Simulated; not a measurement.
# From PBE to G0W0: GeH/GeH/GeH (chair multilayer)

Aim: the quasiparticle gap of GeH/GeH/GeH (chair multilayer), starting from PBE.

Method: PBE, then G0W0 on it, plane waves, PAW.

## Step 1: Set-up

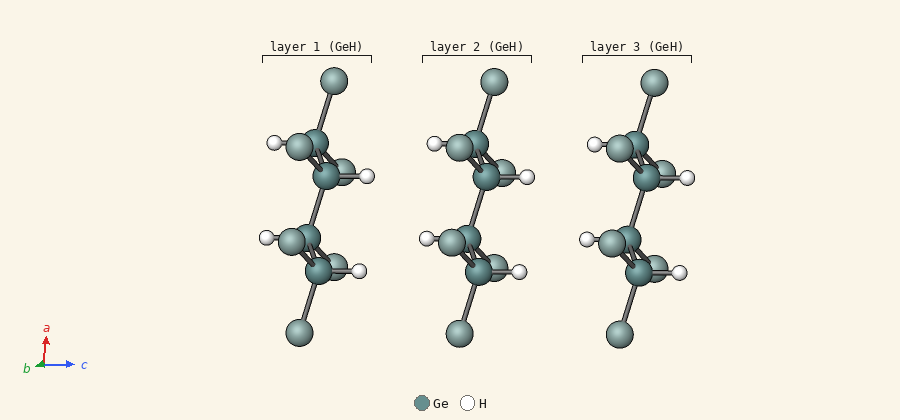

The starting structure, seen from the side, with the c axis across the page (germanium teal, hydrogen white). 2×1×1 cells are drawn. Some periodic images of atoms are drawn too.

The cell holds 12 atoms: 6 Ge and 6 H. Cell: a = 4.090 Å, b = 4.090 Å, c = 59.600 Å, α = 90.0°, β = 90.0°, γ = 120.0°. Regions: layer 1 (GeH), 4 atoms (2 Ge and 2 H); layer 2 (GeH), 4 atoms (2 Ge and 2 H); layer 3 (GeH), 4 atoms (2 Ge and 2 H). Vacuum lies along c.

The start is a generated structure, not a measured one. At the settings of the band run the largest force is still 0.05 eV/Å. The Coulomb interaction is cut off across the vacuum.

## Step 2: Relaxation

Gaps follow bond lengths, so the structure is brought to rest first.

This step: DFT, PBE-D3(BJ), plane waves, PAW; PAW set soft_1.

input.yaml reads:

```yaml
crystal:
  lattice:
    - [4.09, 0.0, 0.0]
    - [-2.045, 3.5420439015, 0.0]
    - [0.0, 0.0, 59.6]
  atoms:
    - { symbol: Ge, position: [0.3333333333, 0.6666666667, 0.402852349] }
    - { symbol: Ge, position: [0.6666666667, 0.3333333333, 0.3904362416] }
    - { symbol: H, position: [0.3333333333, 0.6666666667, 0.4290268456] }
    - { symbol: H, position: [0.6666666667, 0.3333333333, 0.3642617449] }
    - { symbol: Ge, position: [0.3333333333, 0.6666666667, 0.5062080537] }
    - { symbol: Ge, position: [0.6666666667, 0.3333333333, 0.4937919463] }
    - { symbol: H, position: [0.3333333333, 0.6666666667, 0.5323825504] }
    - { symbol: H, position: [0.6666666667, 0.3333333333, 0.4676174496] }
    - { symbol: Ge, position: [0.3333333333, 0.6666666667, 0.6095637584] }
    - { symbol: Ge, position: [0.6666666667, 0.3333333333, 0.597147651] }
    - { symbol: H, position: [0.3333333333, 0.6666666667, 0.6357382551] }
    - { symbol: H, position: [0.6666666667, 0.3333333333, 0.5709731544] }
  periodic: [true, true, false]
kpoints:
  mp_grid: { grid: [6, 6, 1] }
hamiltonian:
  xc: pbe
  dispersion: d3bj
  pseudopotentials: { kind: paw, paw: { folder: soft_1 } }
scf:
  occupations: { method: fermi_dirac, width: 0.02 }
relax:
  f_tol: 0.01
  max_steps: 100
  cell: {}
output:
  write_density: true
  write_potential: true
  elf: true
  volumetric_format: npy
```

On the command line:

```console
dft run input.yaml --threads 4 --pin off --max-ram 17510MiB --backend cpu --events-out ev --progress --plain --runs-dir out
```

Numbers of over 12 decimals in the logs are rounded to 6 here.

Log:

```text
Engine: dft, x86_64-unknown-linux-gnu
Pseudopotentials: kind: paw
Pseudopotential: Ge, paw, valence charge 14, recommended cutoff 420 eV (normal), soft_1/Ge.paw
Pseudopotential: H, paw, valence charge 1, recommended cutoff 420 eV (normal), soft_1/H.paw
Functional definition: PBE
  parameter kappa = 0.804
  parameter beta = 0.066725
  exchange = pbe_x(kappa = kappa, mu = beta*pi^2/3)
  correlation = pbe_c(beta = beta)
Crystal: 12 atoms, lattice volume = 863.423 Å³
Basis set: ecut = 420 eV, 16783 PW (Γ), exchange–correlation on 60×60×800 points (8 copies of the dense FFT grid, shifted against one another)
Bands: 57, of which v1, the nominal top of the filled ones, is band 45 counted from 1 (44 counted from 0)
Symmetry: 12 space group operations
Space group: P-3m1 (ITA 164), of the structure as read, at distance tolerance 9.5e-5 Å
k-points: 7 of 36
Non-local potential: Ge, projectors of the file, l = 0: 2, l = 1: 2, l = 2: 3, l = 3: 1
Non-local potential: H, projectors of the file, l = 0: 2, l = 1: 1
PAW form: soft (Blöchl's): semilocal exchange-correlation on the pseudo side does not see the compensation charge
PAW one-centre angular grid: Ge, 590 points (default); XC on 64 Gauss nodes
PAW one-centre angular grid: H, 110 points (default); XC on 64 Gauss nodes
Initial density: superposition of atomic densities (neutral atoms: chi_scale 0, normalization atom)
Initial wavefunctions: pseudopotential atomic-orbital guess
Functional: x = pbe(κ = 0.804, μ = 0.219515), c = pbe(β = 0.066725)
SCF iter   1: F=—  HF=-25866.527471 eV  |F-HF|=—  |Δ(HF+E_count)|=         —  Δρ=2.71e-2  dr2=5.32e0  ethr=3.10e-3  ⟨swp⟩=9.7  Hψ=1839  notcnv=0  defer=1
preconditioner: auto → Resta (q_TF=auto, 1.872 Å⁻¹)  ε∞=1.5  [insulator: Δε(μ)=0.901 eV  Ē_g=9.436 eV  σ=0.020 eV  W_gap=1.00  n_scr=100 (ndim 8)  ℏωp=6.9 eV  f_vac=0.696  D(μ)=0.00/eV (n_scr^D=0)  ε∞_Penn≈1.5  vacuum switching on, ρ_ref=6.5e-3 e/Å³]
SCF iter   2: F=—  HF=-25865.308581 eV  |F-HF|=—  |Δ(HF+E_count)|=    1.22e0  Δρ=1.16e-2  dr2=1.06e0  ethr=3.10e-3  ⟨swp⟩=3.6  Hψ=640  notcnv=0  defer=22
SCF iter   3: F=—  HF=-25865.052527 eV  |F-HF|=—  |Δ(HF+E_count)|=   2.56e-1  Δρ=1.33e-3  dr2=1.28e-2  ethr=1.18e-3  ⟨swp⟩=4.0  Hψ=622  notcnv=0  defer=22
SCF iter   4: F=—  HF=-25865.050303 eV  |F-HF|=—  |Δ(HF+E_count)|=   2.22e-3  Δρ=5.11e-4  dr2=3.34e-3  ethr=1.42e-5  ⟨swp⟩=4.1  Hψ=943  notcnv=0  defer=22
SCF iter   5: F=—  HF=-25865.050887 eV  |F-HF|=—  |Δ(HF+E_count)|=   5.84e-4  Δρ=2.42e-4  dr2=2.25e-3  ethr=3.71e-6  ⟨swp⟩=3.4  Hψ=802  notcnv=0  defer=22
SCF iter   6: F=—  HF=-25865.050700 eV  |F-HF|=—  |Δ(HF+E_count)|=   1.87e-4  Δρ=9.07e-5  dr2=1.39e-4  ethr=2.50e-6  ⟨swp⟩=2.4  Hψ=495  notcnv=0  defer=22
SCF iter   7: F=—  HF=-25865.050680 eV  |F-HF|=—  |Δ(HF+E_count)|=   1.98e-5  Δρ=3.35e-5  dr2=1.85e-5  ethr=1.54e-7  ⟨swp⟩=2.3  Hψ=701  notcnv=0  defer=22
SCF iter   8: F=—  HF=-25865.050680 eV  |F-HF|=—  |Δ(HF+E_count)|=   3.00e-7  Δρ=5.43e-6  dr2=3.29e-7  ethr=2.06e-8  ⟨swp⟩=3.3  Hψ=789  notcnv=0  defer=22
SCF iter   9: F=-25865.050680 eV  HF=-25865.050680 eV  |F-HF|=8.16e-9  |Δ(HF+E_count)|=   4.35e-7  Δρ=8.72e-7  dr2=9.57e-9  ethr=1.11e-10  ⟨swp⟩=11.6  Hψ=2931  notcnv=0
SCF 1 converged in 9 iterations: F = -25865.050680 eV  dr2 = 9.57e-9
  greatest PAW one-centre occupation: 0.998 electrons in one spin orbital (limit 2), on the Ge atom at site 9 (counted from 0), in its partial waves of l = 2
relax step   1: F+E_penalty+E_count = -25865.05068043 eV  Δ(F+E_penalty+E_count) = +0.000e0 eV  max|allowed force component| = 1.335e-1 eV/Å  Δτ_max = 0.0000 Å  P = -2.340 N/m  Ω = 863.423 Å³  fix = [c, alpha, beta]  reactions: c -0.000 N/m  (9 SCF iters, dr2 threshold 1.00e-7 eV, accepted)
[... from here on, the SCF cycles and remarks between the steps are left out ...]
relax step   2: F+E_penalty+E_count = -25865.09698631 eV  Δ(F+E_penalty+E_count) = -4.631e-2 eV  max|allowed force component| = 4.789e-2 eV/Å  Δτ_max = 0.1505 Å  P = -0.699 N/m  Ω = 848.077 Å³  energy of the carried Pulay correction = +1.618e-3 eV  fix = [c, alpha, beta]  reactions: c -0.000 N/m  (7 SCF iters, dr2 threshold 1.20e-6 eV, accepted)
relax step   3: F+E_penalty+E_count = -25865.12434385 eV  Δ(F+E_penalty+E_count) = -2.736e-2 eV  max|allowed force component| = 4.985e-2 eV/Å  Δτ_max = 0.1953 Å  P = +0.352 N/m  Ω = 838.347 Å³  energy of the carried Pulay correction = +2.659e-3 eV  fix = [c, alpha, beta]  reactions: c +0.000 N/m  (7 SCF iters, dr2 threshold 1.78e-7 eV, accepted)
relax step   4: F+E_penalty+E_count = -25865.14934454 eV  Δ(F+E_penalty+E_count) = -2.500e-2 eV  max|allowed force component| = 5.621e-2 eV/Å  Δτ_max = 0.1961 Å  P = +0.452 N/m  Ω = 838.710 Å³  energy of the carried Pulay correction = +2.620e-3 eV  fix = [c, alpha, beta]  reactions: c +0.000 N/m  (8 SCF iters, dr2 threshold 1.55e-7 eV, accepted)
relax step   5: F+E_penalty+E_count = -25865.17402788 eV  Δ(F+E_penalty+E_count) = -2.468e-2 eV  max|allowed force component| = 9.292e-2 eV/Å  Δτ_max = 0.1952 Å  P = +0.065 N/m  Ω = 840.422 Å³  energy of the carried Pulay correction = +2.436e-3 eV  fix = [c, alpha, beta]  reactions: c +0.000 N/m  (8 SCF iters, dr2 threshold 1.97e-7 eV, accepted)
relax step   6: F+E_penalty+E_count = -25865.19745113 eV  Δ(F+E_penalty+E_count) = -2.342e-2 eV  max|allowed force component| = 4.547e-2 eV/Å  Δτ_max = 0.1915 Å  P = +0.006 N/m  Ω = 843.133 Å³  energy of the carried Pulay correction = +2.145e-3 eV  fix = [c, alpha, beta]  reactions: c +0.000 N/m  (7 SCF iters, dr2 threshold 5.40e-7 eV, accepted)
relax step   7: F+E_penalty+E_count = -25865.21688281 eV  Δ(F+E_penalty+E_count) = -1.943e-2 eV  max|allowed force component| = 1.730e-2 eV/Å  Δτ_max = 0.1911 Å  P = -0.007 N/m  Ω = 843.583 Å³  energy of the carried Pulay correction = +2.097e-3 eV  fix = [c, alpha, beta]  reactions: c -0.000 N/m  (8 SCF iters, dr2 threshold 1.29e-7 eV, accepted)
relax step   8: F+E_penalty+E_count = -25865.22811337 eV  Δ(F+E_penalty+E_count) = -1.123e-2 eV  max|allowed force component| = 5.798e-3 eV/Å  Δτ_max = 0.1947 Å  P = +0.046 N/m  Ω = 844.755 Å³  energy of the carried Pulay correction = +1.972e-3 eV  fix = [c, alpha, beta]  reactions: c +0.000 N/m  (8 SCF iters, dr2 threshold 1.87e-8 eV, accepted)
relax step   9: F+E_penalty+E_count = -25865.22883022 eV  Δ(F+E_penalty+E_count) = -7.169e-4 eV  max|allowed force component| = 3.626e-3 eV/Å  Δτ_max = 0.0964 Å  P = +0.020 N/m  Ω = 846.111 Å³  energy of the carried Pulay correction = +1.827e-3 eV  fix = [c, alpha, beta]  reactions: c +0.000 N/m  (10 SCF iters, accepted)
relax step  10: F+E_penalty+E_count = -25865.22901158 eV  Δ(F+E_penalty+E_count) = -1.814e-4 eV  max|allowed force component| = 1.022e-3 eV/Å  Δτ_max = 0.0288 Å  P = +0.007 N/m  Ω = 845.883 Å³  energy of the carried Pulay correction = +1.851e-3 eV  fix = [c, alpha, beta]  reactions: c +0.000 N/m  (10 SCF iters, accepted)
relax step  11: F+E_penalty+E_count = -25865.22730227 eV  Δ(F+E_penalty+E_count) = +1.709e-3 eV  max|allowed force component| = 7.534e-4 eV/Å  Δτ_max = 0.0000 Å  P = -0.005 N/m  Ω = 845.883 Å³  fix = [c, alpha, beta]  reactions: c -0.000 N/m  stress off target by 4.94e-3 N/m on what of the cell is left free  SCF on the basis re-selected at this cell (its energy is not comparable with the rows above)  (7 SCF iters)
basis re-selected at this cell: Δ(F+E_penalty+E_count) = +1.709e-3 eV, ΔP = -0.012 N/m vs the last step (what re-selecting the basis moved, of the pressure what is left beyond the Pulay correction that the steps carried, after the strain that the cell walked since its last selection, with what the two solves' SCF thresholds leave and, on support functions, any second-order correction that the steps lacked; it is no m [...]
WARN: The output density's exchange-correlation potential varies sharply where the density is thin. Do not read a vacuum level from v_tot or v_xc, or from such a field of the output density. On a cell that repeats whose density bears no net charge and no dipole along the vacuum's axis use v_es (v_loc + v_h of the components); under efield.dipole_correction with no amplitude use v_es + v_field, which holds any externa [...]
SCF converged after 7 iterations
Free energy (F): -25865.227302 eV
Harris-Foulkes:  -25865.227302 eV  (|F-HF|=2.36e-10)
Internal energy: -25865.227302 eV  (E = F + TS)
E sigma→0 (E₀):  -25865.227302 eV
Fermi energy:    -4.427054 eV
--- Per-component energies (eV) ---
  E_band       = -2020.744958
  E_kinetic    = 633.310775
  E_local      = -547015.454073  (includes V_loc(G=0)·N_el)
  E_nonlocal   = 1314.857823
  E_hartree    = 272632.651917
  E_xc         = -479.736353
  E_vxc        = -454.882105  (∫ρ·V_xc dr)
  E_paw        = -12089.412595  (= ΣΔE_a)
  E_vpaw       = -1763.875644  (= ΣTr[D̂ρ^β])
  E_aug_tail   = -0.005518  (compensation charges beyond the density's cutoff)
  E_ewald      = 259139.965332
  E_disp       = -1.404611  (pairwise vdW)
  E_smearing   = -0.000000  (= −TS)
  E_closure    = -0.000000  (closes the sum)
  Σ components = -25865.227302   (vs F -25865.227302, Δ=0.00e0)
--- Forces (eV/Å), atoms counted from 1 ---
  atom   1  Ge    -0.00000000     0.00000000     0.00008888
  atom   2  Ge     0.00000000    -0.00000000     0.00015067
  atom   3  H      0.00000000     0.00000000     0.00075336
  atom   4  H     -0.00000000     0.00000000    -0.00044514
  atom   5  Ge    -0.00000000     0.00000000     0.00073628
  atom   6  Ge     0.00000000    -0.00000000    -0.00073628
  atom   7  H      0.00000000    -0.00000000     0.00074691
  atom   8  H     -0.00000000     0.00000000    -0.00074691
  atom   9  Ge    -0.00000000     0.00000000    -0.00015067
  atom  10  Ge     0.00000000    -0.00000000    -0.00008888
  atom  11  H      0.00000000    -0.00000000     0.00044514
  atom  12  H     -0.00000000     0.00000000    -0.00075336
  max |Σ_I F_I| component: 4.77e-18 eV/Å
--- 2D stress c σ (N/m, compression-positive) ---
       -0.004941       0.000000      -0.000000
        0.000000      -0.004941      -0.000000
       -0.000000      -0.000000      -0.000000
  P = ½ c Tr σ = -0.0049 N/m
--- Band table (eV; the first three rows and the last of 7) ---
  k-point 0: bands = [... 41 lower, -4.9178, -4.9178, -4.8878, -4.8878, -3.9845, -3.7263, -3.6268, -0.9535 (-0.9535°), ... 8 higher]
  k-point 1: bands = [... 41 lower, -6.5037, -5.4921, -5.4355, -5.4017, -2.5695, -2.4789, -2.3627, -1.0398 (-1.0398°), ... 8 higher]
  k-point 2: bands = [... 41 lower, -7.2602, -6.2127, -6.1528, -6.1162, -3.0231, -2.8010, -2.6493, -1.2328, ... 8 higher]
  k-point 6: bands = [... 41 lower, -8.0063, -8.0063, -7.6048, -7.6048, -1.3106, -1.1356, -1.1356, -0.6680, ... 8 higher]
  ° read free of the cell's end (the report's vacuum.weakly_bound_levels)
--- Relaxed structure (10 steps of the walk, 10 accepted, 1 SCFs on fresh bases) ---
  F+E_penalty+E_count = -25865.22730227 eV   max|allowed force component| = 7.534e-4 eV/Å   (the final SCF, on the basis selected at the relaxed cell)
  cell:  # Å, volume = 845.8830 Å³
    - [4.048244, 0, 0]
    - [-2.024122, 3.505882, 0]
    - [0, 0, 59.6]
  atoms:
    - { symbol: Ge, position: [0.333333, 0.666667, 0.425232] }
    - { symbol: Ge, position: [0.666667, 0.333333, 0.412914] }
    - { symbol: H, position: [0.333333, 0.666667, 0.451180] }
    - { symbol: H, position: [0.666667, 0.333333, 0.386901] }
    - { symbol: Ge, position: [0.333333, 0.666667, 0.506113] }
    - { symbol: Ge, position: [0.666667, 0.333333, 0.493887] }
    - { symbol: H, position: [0.333333, 0.666667, 0.532066] }
    - { symbol: H, position: [0.666667, 0.333333, 0.467934] }
    - { symbol: Ge, position: [0.333333, 0.666667, 0.587086] }
    - { symbol: Ge, position: [0.666667, 0.333333, 0.574768] }
    - { symbol: H, position: [0.333333, 0.666667, 0.613099] }
    - { symbol: H, position: [0.666667, 0.333333, 0.548820] }
```

The job ended after 24 s (4 threads of AMD EPYC 9R45, shared host; peak memory 1.6 GiB).

The steps of the relaxation:

| step | energy less that of the first step (eV) | largest force component (eV/Å) | volume (Å³) |
| --- | --- | --- | --- |
| 1 | 0.0000 | 0.1335 | 863.42 |
| 2 | -0.0463 | 0.0479 | 848.08 |
| 3 | -0.0737 | 0.0498 | 838.35 |
| 4 | -0.0987 | 0.0562 | 838.71 |
| 5 | -0.1233 | 0.0929 | 840.42 |
| 6 | -0.1468 | 0.0455 | 843.13 |
| 7 | -0.1662 | 0.0173 | 843.58 |
| 8 | -0.1774 | 0.0058 | 844.76 |
| 9 | -0.1781 | 0.0036 | 846.11 |
| 10 | -0.1783 | 0.0010 | 845.88 |
| 11* | -0.1766 | 0.0008 | 845.88 |

Relaxation steps marked * repeat the geometry before them on a plane-wave basis chosen anew for their cell, so energy and pressure can jump there.

Forces are held to the 12 operations that the run works with; a distortion that breaks them can't arise in this run.

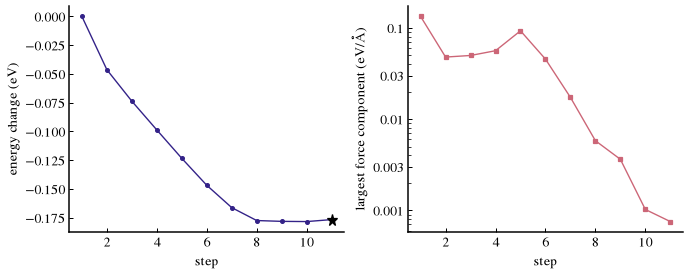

Energy and largest force along the relaxation. Stars mark steps on a basis chosen anew.

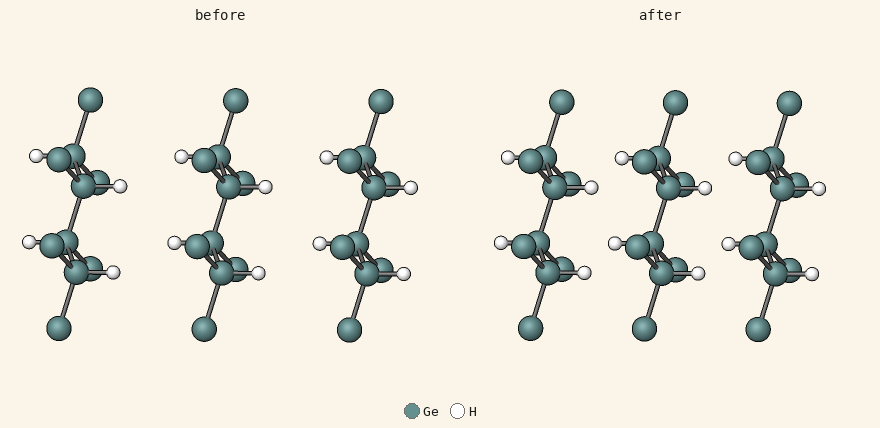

Before and after, at one scale.

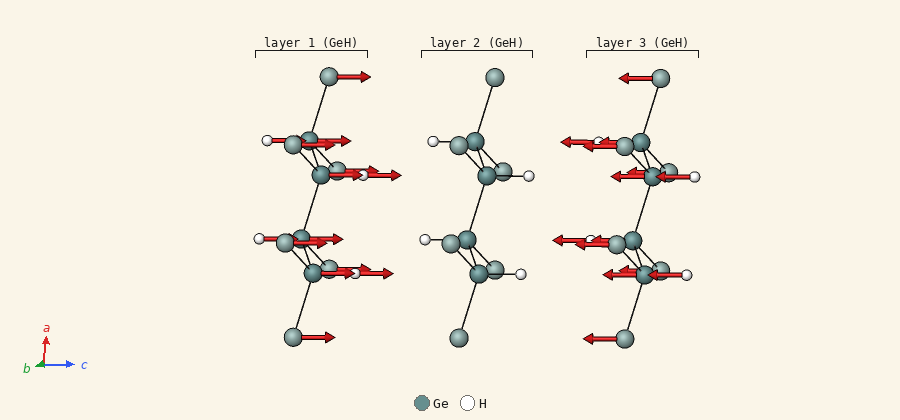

Displacements in the relaxation, scaled, measured against the changing cell; the longest in the cell stands for 1.35 Å. 2×1×1 cells are drawn. Some periodic images of atoms are drawn too.

| cell as run | before | after | change |
| --- | --- | --- | --- |
| a (Å) | 4.090 | 4.048 | -1.0 % |
| b (Å) | 4.090 | 4.048 | -1.0 % |

The atoms that moved most (Å, along periodic axes as changes of fractional coordinates times the final cell, across vacuum about the mean position):

| atom | dx | dy | dz | length |
| --- | --- | --- | --- | --- |
| H4 | 0.000 | 0.000 | 1.349 | 1.349 |
| H11 | 0.000 | 0.000 | -1.349 | 1.349 |
| Ge9 | 0.000 | 0.000 | -1.340 | 1.340 |
| Ge2 | 0.000 | 0.000 | 1.340 | 1.340 |
| Ge1 | 0.000 | 0.000 | 1.334 | 1.334 |
| Ge10 | 0.000 | 0.000 | -1.334 | 1.334 |
| H3 | 0.000 | 0.000 | 1.320 | 1.320 |
| H12 | 0.000 | 0.000 | -1.320 | 1.320 |

Final coordinates:

```cif
data_structure
_symmetry_space_group_name_H-M 'P 1'
_symmetry_Int_Tables_number 1
_cell_length_a 4.0482
_cell_length_b 4.0482
_cell_length_c 59.6000
_cell_angle_alpha 90.000
_cell_angle_beta 90.000
_cell_angle_gamma 120.000
_cell_volume 845.88
loop_
_atom_site_label
_atom_site_type_symbol
_atom_site_fract_x
_atom_site_fract_y
_atom_site_fract_z
_atom_site_occupancy
Ge1 Ge 0.33333 0.66667 0.42523 1
Ge2 Ge 0.66667 0.33333 0.41291 1
H3 H 0.33333 0.66667 0.45118 1
H4 H 0.66667 0.33333 0.38690 1
Ge5 Ge 0.33333 0.66667 0.50611 1
Ge6 Ge 0.66667 0.33333 0.49389 1
H7 H 0.33333 0.66667 0.53207 1
H8 H 0.66667 0.33333 0.46793 1
Ge9 Ge 0.33333 0.66667 0.58709 1
Ge10 Ge 0.66667 0.33333 0.57477 1
H11 H 0.33333 0.66667 0.61310 1
H12 H 0.66667 0.33333 0.54882 1
```

(Continued in part 2 of 2.)

[Paths, hosts, dates, memory and timing lines, banners, echoed tables and standing remarks are left out of the program output.]

[Logs are printed without paths, hosts, clocks, repeated set-up lines and the standing remarks that a program may print on its own settings, such as how far it seeks lower states.]

[Runs of the session that timed out or met a known fault of the program may be left out.]

[Cells called generated may have been cut or substituted from an entry of the Crystallography Open Database or the Materials Project.]

[Hosts, paths, dates, database ids (printed as entryN), source tags and the programs' standing remarks are cut or masked in the printed files.]
